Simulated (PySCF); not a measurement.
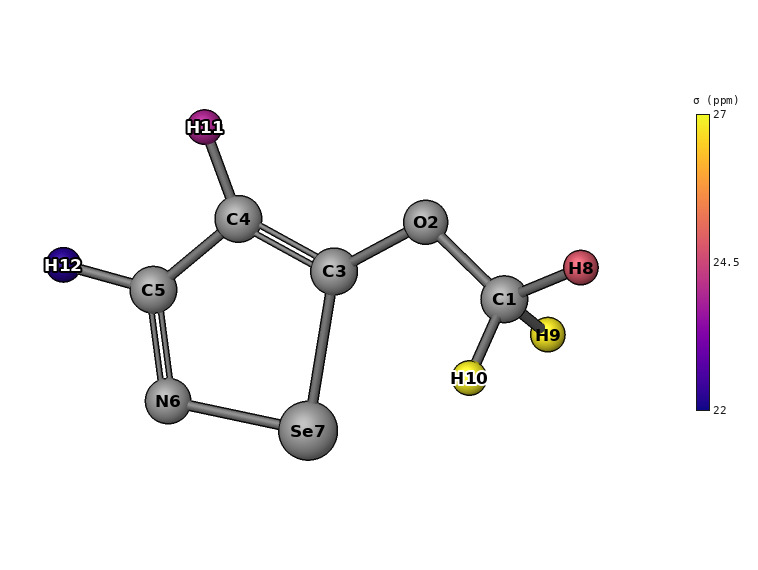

Atoms are coloured by their isotropic NMR shieldings (H only, the others grey). Geometry: a distorted geometry made from a computed GFN2-xTB structure, not a minimum. Properties computed with GIAO PBE0/pcSseg-1 NMR shielding, non-relativistic, gas phase (PySCF 2.14.0).

Give the isotropic NMR shieldings of the H atoms atom by atom.

| atom | σ (ppm) |
| --- | --- |
| H8 | 24.80 |
| H9 | 26.80 |
| H10 | 26.86 |
| H11 | 23.97 |
| H12 | 22.23 |

The PBE0/pcSseg-1 NMR shielding run behind this (12 atoms in its input) needed 36 s of wall time on one thread of Arm Neoverse N1, with a peak memory of 0.71 GiB. The host was shared, so the time is rough.
